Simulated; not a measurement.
## Electronic structure of BFH$_{3}$N···H$_{4}$OSi in real space

```xyz
12

B     0.4442   -1.0346    0.4132
N     0.1661   -0.2701    1.5565
H    -0.7011   -0.3508    2.0400
H     0.8962    0.1315    2.1065
F     1.6795   -1.0488   -0.0636
H    -0.4033   -1.6472   -0.1471
O    -0.4334    2.6676    0.4296
Si   -1.9904    3.1820    0.4858
H    -2.8629    2.3946   -0.4115
H    -2.5504    3.0664    1.8512
H    -2.0056    4.5920    0.0718
H    -0.2370    1.7691    0.6672
```

The calculation used RHF/6-31G* in the program.

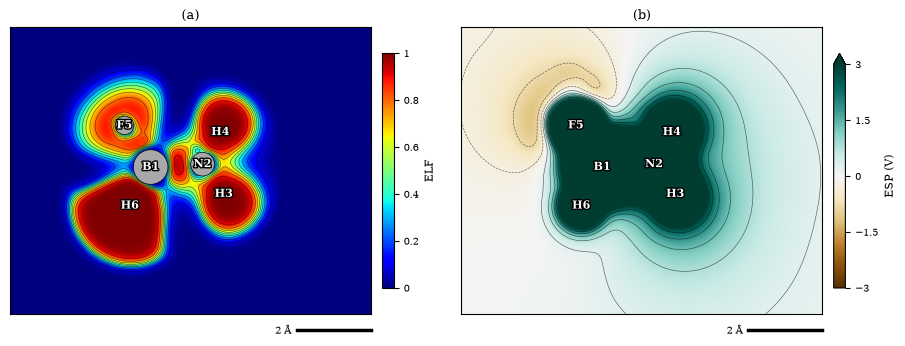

Figure 1. (a) ELF; (b) molecular electrostatic potential on the plane of atoms N2, B1 and F5. Grey discs cover the atomic cores in the ELF map.

What does the map show?

Answer. Atoms in the plane: B, N, H and F.
N2···H6 (2.26 Å): the ELF dips to about 0.20 between them.
B–F (1.32 Å): the ELF peaks at about 0.85 between the atoms: a polar covalent bond.
B–N (1.40 Å): the ELF peaks at about 0.95 between the atoms; a short, strongly polar bond.
N–H (1.00 Å): the ELF climbs to about 1 towards the hydrogen, as it does in any bond to H; a covalent bond by its length.
B–H (1.19 Å): the ELF climbs to about 1 towards the hydrogen: a covalent bond by its length.
The ELF also peaks beside F5, away from the bonds: lone-pair regions.
Outside the dense part of the complex the potential is most negative (−1.1 V) near F5.

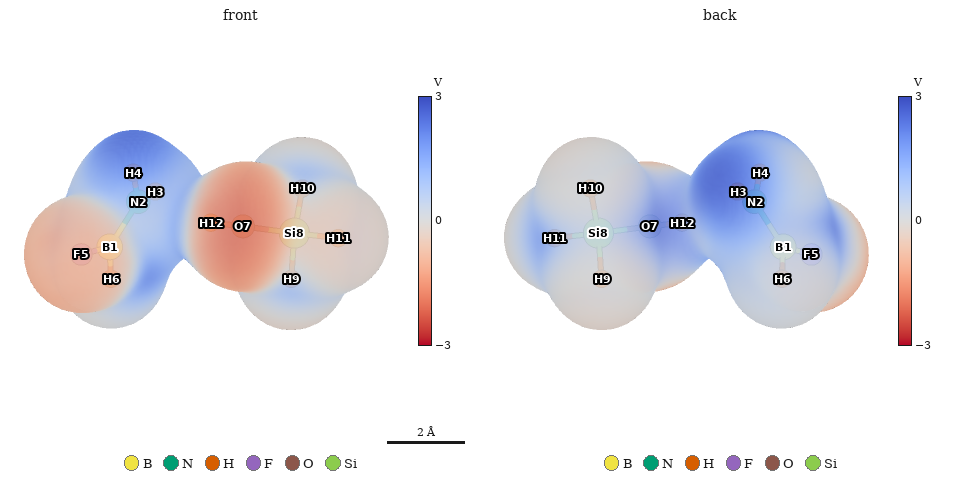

Figure 2. The molecular electrostatic potential painted on the density surface at 0.002 e/bohr³, seen from the front and from behind; red is negative and blue positive.

Which sites attract a positive test charge, and which a negative one?

Answer. A positive charge is drawn to the negative regions and a negative charge to the positive ones. The most negative region (about −1.8 V) lies over O7, the most positive (about +2.5 V) over H3. O7 is a likely acceptor of a hydrogen bond.

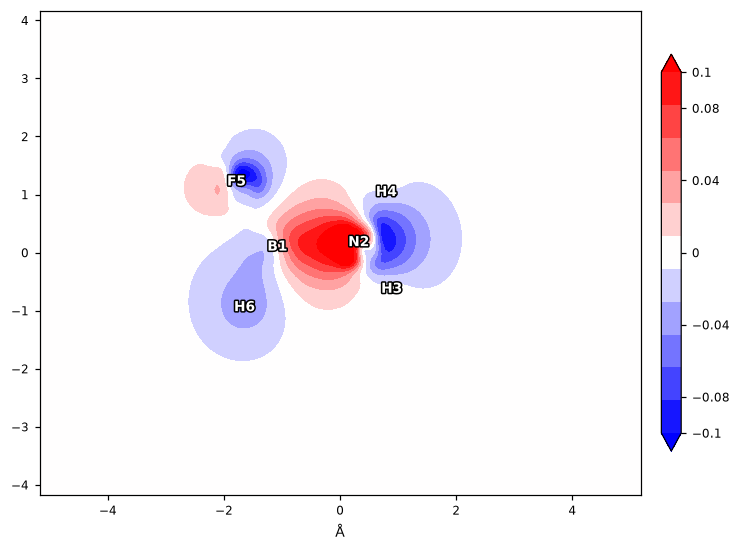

Figure 3. The HOMO−1 on the plane of atoms N2, B1 and F5 (values in Å⁻³ᐟ²; the overall sign is arbitrary).

Describe this orbital and give its energy.

Answer. Its weight (Hirshfeld) is mainly on N2 (about 50 %), B1 (about 10 %), Si8 (about 10 %), H11 (about 10 %) and O7 (about 10 %). Its energy is −12.47 eV.

Timing: the run behind this (12 atoms in its input) took 97 s of wall time on one thread of Arm Neoverse V1, with a peak memory of 0.17 GiB. Command: `dft run input.yaml --threads 1 --pin off --max-ram 2048MiB --backend cpu --events-out ev --progress --plain --runs-dir out`. The host was shared with other jobs. The program was a development build.
